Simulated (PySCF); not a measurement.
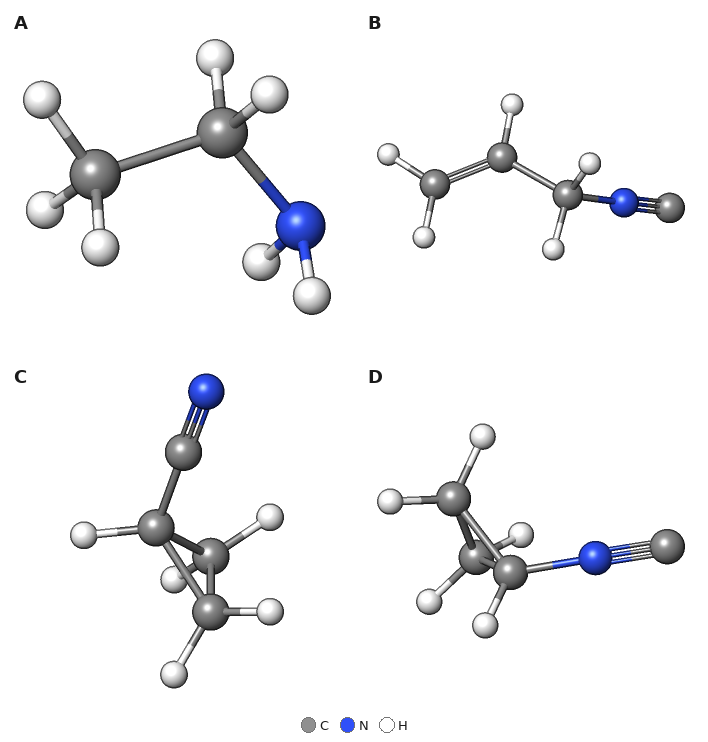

(Drawn from a calculation with PySCF.)

**Which panel belongs to which SMILES?**
(1) N#CC1CC1
(2) [C-]#[N+]CC=C
(3) CCN
(4) [C-]#[N+]C1CC1

A is (3), B is (2), C is (1), D is (4).

Cost: 4 timed runs behind this (inputs of 10 atoms) took 17 to 31 s of wall time each, on one thread of various Arm Neoverse and Intel Xeon processors. The hosts were shared with other jobs, which can slow a run.
